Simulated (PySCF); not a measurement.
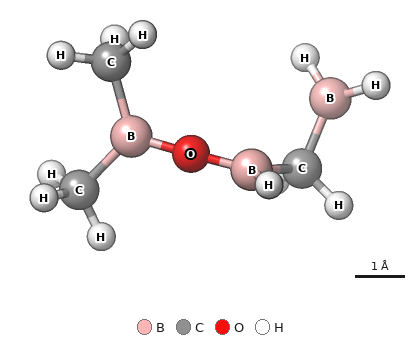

The input geometry (ball-and-stick view, seen on its broad side).

# NMR shielding calculation of C3H11B3O

- system: C3H11B3O
- method: GIAO PBE0/pcSseg-1 NMR shielding, non-relativistic, gas phase (PySCF 2.14.0)

The geometry comes from this level: GFN2-xTB. It belongs to a series of runs on one base structure; here: constitutional isomer. Figures and captions count atoms from 1; the log counts them from 0 in places.

**Input**
```
{"job": {"kind": "nmr", "xc": "PBE0", "basis": "pcSseg-1"}, "charge": 0, "multiplicity": 1}
B      2.466722     1.619440    -0.421625
C      2.394475     0.116237    -0.023606
B      1.154736    -0.000898     1.001480
O     -0.043819    -0.229213     0.556419
B     -1.215906    -0.447350     0.017753
C     -1.734415    -1.945619    -0.194044
C     -2.126231     0.790201    -0.426249
H      1.872372     2.015514    -1.350148
H      3.079793     2.374275     0.230761
H      2.194540    -0.532185    -0.875517
H      3.292431    -0.228572     0.484948
H      1.323133     0.125470     2.163792
H     -2.145099    -2.088385    -1.190577
H     -2.535662    -2.171680     0.507148
H     -0.950344    -2.683070    -0.041602
H     -3.187131     0.596626    -0.294616
H     -1.875645     1.699187     0.115059
H     -1.972710     0.996339    -1.484363
```

The first line tells a small driver script what to run in PySCF; the rest is the geometry in Å.

Machine: 1 CPU thread, shared host.

Command:
```bash
OMP_NUM_THREADS=1 python <driver script> task.json out
```

**What the program printed**
```
coarse grid: 14424 points
cycle   1  E = -270.2608562421  dE =  5.602e-01  |g| = 7.314e-01  |ddm| = 3.472e+00
cycle   2  E = -270.1677258399  dE =  9.313e-02  |g| = 1.021e+00  |ddm| = 1.120e+00
cycle   3  E = -270.3708833401  dE = -2.032e-01  |g| = 1.527e-01  |ddm| = 6.918e-01
cycle   4  E = -270.3754811455  dE = -4.598e-03  |g| = 2.801e-02  |ddm| = 1.075e-01
cycle   5  E = -270.3756656277  dE = -1.845e-04  |g| = 5.287e-03  |ddm| = 2.391e-02
cycle   6  E = -270.3756732525  dE = -7.625e-06  |g| = 1.558e-03  |ddm| = 6.434e-03
final grid: 137552 points
cycle   7  E = -270.4238766620  dE = -4.981e-05  |g| = 1.213e-02  |ddm| = 2.520e-02
cycle   8  E = -270.4238478381  dE =  2.882e-05  |g| = 1.764e-02  |ddm| = 1.771e-02
cycle   9  E = -270.4239078936  dE = -6.006e-05  |g| = 1.811e-03  |ddm| = 1.001e-02
cycle  10  E = -270.4239086281  dE = -7.345e-07  |g| = 2.140e-04  |ddm| = 1.532e-03
cycle  11  E = -270.4239086362  dE = -8.050e-09  |g| = 7.036e-05  |ddm| = 1.845e-04
cycle  12  E = -270.4239086375  dE = -1.353e-09  |g| = 1.530e-05  |ddm| = 7.352e-05
cycle  13  E = -270.4239086376  dE = -4.911e-11  |g| = 4.119e-06  |ddm| = 1.517e-05
```

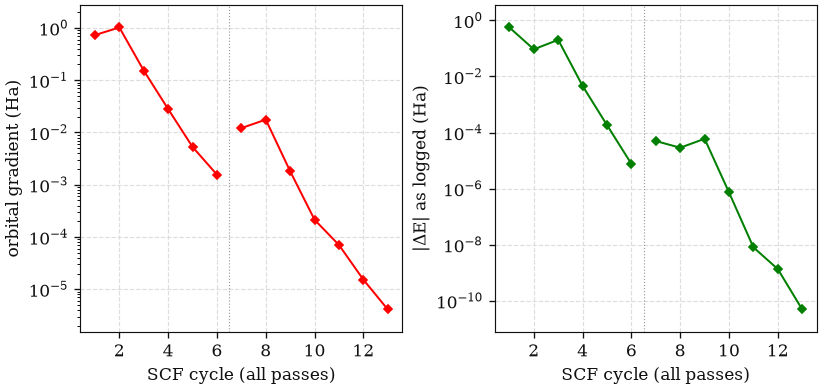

Convergence of the self-consistent field: orbital gradient and size of the energy change against the SCF cycle. The dotted line marks the change from a coarse to the final integration grid. The first 6 cycles use a coarse grid, the final grid takes over at cycle 7, and the field converges after 13 cycles in all.

```
converged SCF energy = -270.4239086376

GIAO shielding tensors (ppm)
atom      isotropic    diamagn.    paramagn.     s11        s22        s33       span
  0 B       13.712     192.770    -179.057    -66.581    -27.293    135.010    201.591
  1 C      135.990     257.742    -121.752     62.519    146.100    199.351    136.832
  2 B       60.333     196.674    -136.342     13.565     61.513    105.920     92.355
  3 O        6.403     392.193    -385.791   -116.500     37.995     97.713    214.213
  4 B       53.159     192.999    -139.840     -3.599     60.430    102.645    106.245
  5 C      177.732     253.768     -76.037    164.892    172.565    195.739     30.847
  6 C      177.691     254.519     -76.828    166.574    171.515    194.984     28.409
  7 H       23.803      30.777      -6.974     15.569     26.624     29.217     13.648
  8 H       23.645      29.712      -6.067     16.052     26.955     27.927     11.875
  9 H       29.076      34.540      -5.463     26.790     28.186     32.253      5.462
 10 H       28.685      30.017      -1.332     26.147     28.235     31.672      5.525
 11 H       26.122      31.171      -5.049     24.401     25.628     28.337      3.937
 12 H       30.976      30.733       0.243     27.524     29.506     35.898      8.375
 13 H       31.053      29.552       1.501     27.630     28.848     36.681      9.052
 14 H       31.450      32.137      -0.687     27.462     29.618     37.270      9.808
 15 H       31.071      30.273       0.798     27.162     29.834     36.216      9.053
 16 H       31.606      32.709      -1.103     27.620     29.794     37.405      9.785
 17 H       31.117      31.915      -0.798     28.248     28.614     36.491      8.243
```

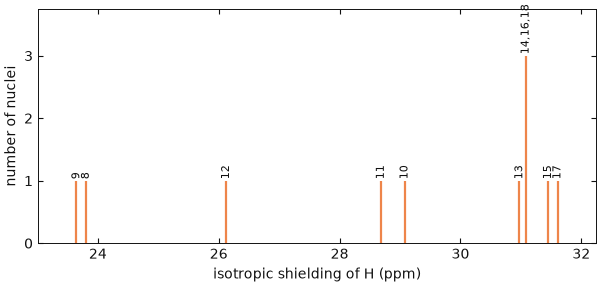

Isotropic shieldings of the hydrogen nuclei in this fixed geometry, labelled by atom number; shielding grows to the right, so chemical shift grows to the left. The least shielded is H9 (23.6 ppm), the most shielded H17 (31.6 ppm).

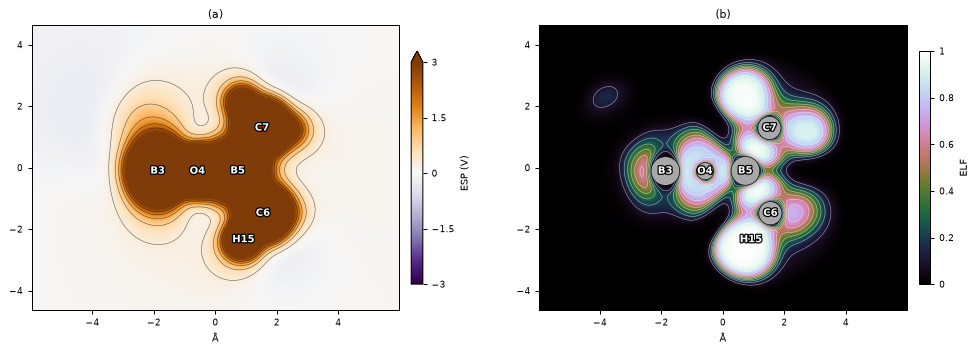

(a) molecular electrostatic potential; (b) electron localisation function on the plane of atoms O4, B5 and C6. Grey discs, where drawn, cover atomic cores. The section cuts through B, O, C and H sites. B–O (1.30 Å): the ELF peaks at about 0.90 between the atoms (a shared but strongly polarised pair). C–H (1.09 Å): the ELF climbs to about 1 towards the hydrogen, as it does in any bond to H (a covalent bond by its length). C–B (1.60 Å): the ELF peaks at about 1 between the atoms, which marks localised, shared-pair bonding. The potential has no marked negative region in this plane.

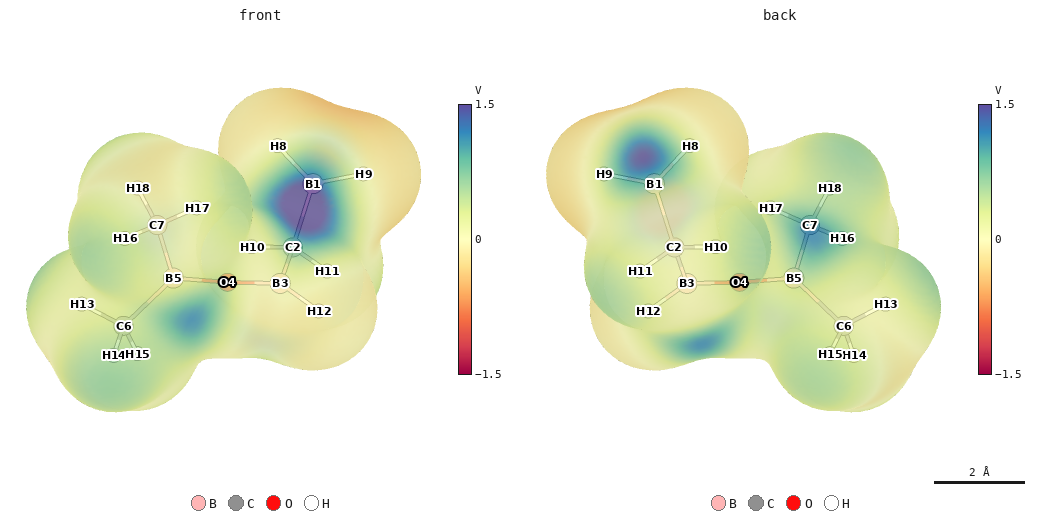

The electrostatic potential painted on the density surface at 0.002 e/bohr³, seen at a tilt and from behind; red is negative and blue positive. A positive charge is drawn to the negative regions and a negative charge to the positive ones.

**Key numbers**

```csv
quantity,value
outcome,converged
total energy,−270.423909 hartree
HOMO,−8.25 eV
LUMO,−1.54 eV
dipole moment,0.97 D
"isotropic shielding, B",13.7 to 60.3 ppm
"isotropic shielding, C",136.0 to 177.7 ppm
"isotropic shielding, O",6.4 ppm
"isotropic shielding, H",23.6 to 31.6 ppm
wall time,56 s
peak memory,0.78 GiB
```

Hardware used: one thread of Arm Neoverse N1. The machine was shared with other jobs.
